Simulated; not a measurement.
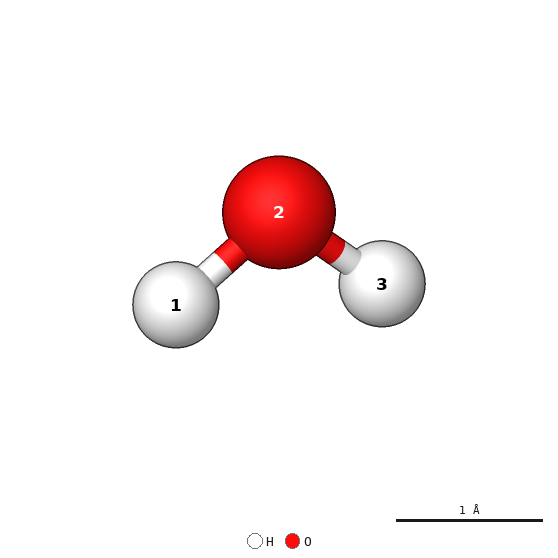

Orthographic view with a scale bar. The geometry was computed by an optimisation with PBE0-D4/def2-TZVP.

Write Cartesian coordinates in Å in the frame of the picture: x to the right, y up, z towards the viewer, origin at the mean of the atomic positions.

```xyz
3
H2O
H   -0.71  -0.26   0.22
O    0.00   0.38   0.10
H    0.71  -0.12  -0.32
```

Time and hardware: the PBE0-D4/def2-TZVP relaxation behind this (3 atoms in its input) took 0.45 s (wall time) on 4 threads of AMD EPYC 7R13. The host was shared, and the program was a development build.
